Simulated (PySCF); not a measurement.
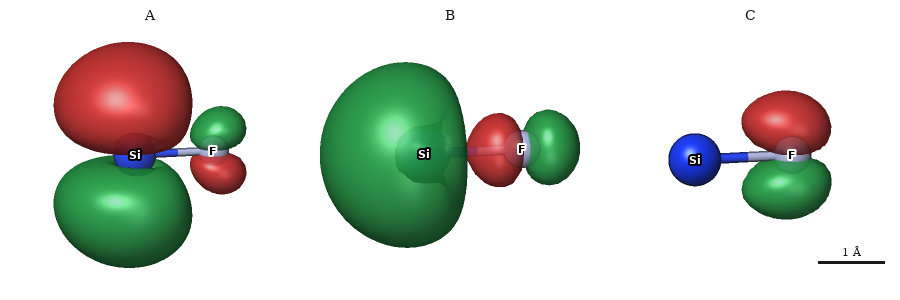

Figure 1: SiF (charge +1). Three frontier orbitals, each drawn at the value that holds 80 % of its norm (green and red are the two phases), in no order; of a degenerate pair one member is drawn.

All numbers below come from PBE0/def2-TZVP, non-relativistic Hamiltonian with scalar-relativistic core potentials where named, at a bond length of 1.540 Å (PySCF 2.14.0).

Name the orbitals and rank them from lowest to highest energy.

Answer. Orbital C: π, occupied, −20.81 eV; mainly on F (90 %).
Orbital B: σ, occupied, −17.84 eV; mainly on Si (85 %).
Orbital A: π, empty, −9.91 eV; mainly on Si (95 %).
